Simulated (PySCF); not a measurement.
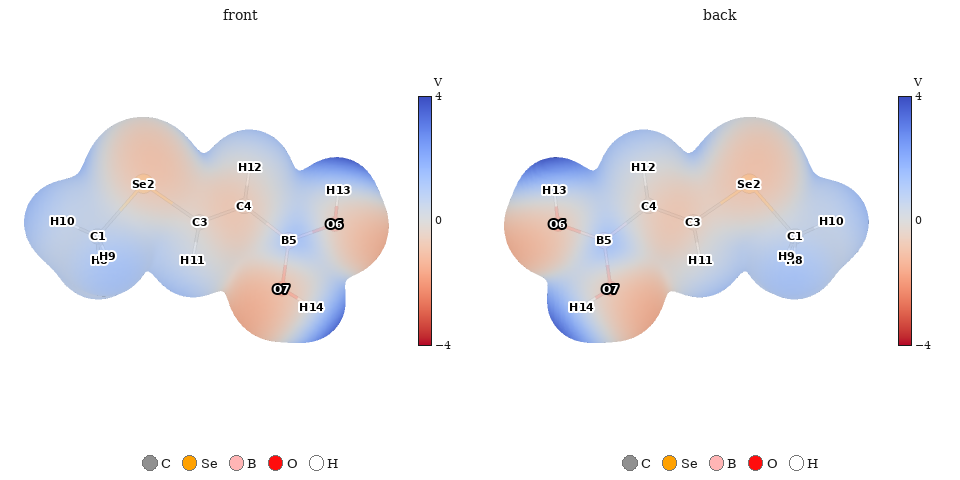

Figure 1: C$_{3}$H$_{7}$BO$_{2}$Se (SMILES C[Se]/C=C/B(O)O). The electrostatic potential painted on the density surface at 0.004 e/bohr³, seen from the front and from behind; red is negative and blue positive.

Geometry: GFN2-xTB.

Method: PySCF 2.14.0, wB97X-D/def2-SVPD, SCF density, gas phase.

The calculation's input:

```
{"job": {"kind": "uv", "xc": "wB97X-D", "basis": "def2-SVPD", "nstates": 8, "ntriplets": 3}, "charge": 0, "multiplicity": 1}
C      3.155520     0.276888     0.312705
Se     1.931204    -1.120941     0.924573
C      0.323968    -0.251623     0.437865
C     -0.905124    -0.736418     0.610608
B     -2.189208     0.051546     0.180486
O     -3.451558    -0.432666     0.365442
O     -2.056604     1.266922    -0.398759
H      3.018483     0.426745    -0.755265
H      2.950797     1.194352     0.859027
H      4.169096    -0.058056     0.514500
H      0.477598     0.718787    -0.013218
H     -1.012447    -1.714370     1.068908
H     -3.516831    -1.293173     0.774870
H     -2.895572     1.671534    -0.623882
```

Run with:

```sh
OMP_NUM_THREADS=1 python probes_run.py task.json out
```

Question: Where is the surface potential most negative and most positive?

Answer: The most negative region (about −1.4 V, or −32 kcal/mol for a unit charge) lies over O7, the most positive (about +3.4 V, or +78 kcal/mol for a unit charge) over H13. O7 is a likely acceptor of a hydrogen bond.

Time and hardware: the TDDFT wB97X-D/def2-SVPD run behind this (14 atoms in its input) took 92 s of wall time on one thread of Arm Neoverse N1, with a peak memory of 0.95 GiB. The host was shared with other jobs, which can slow a run.
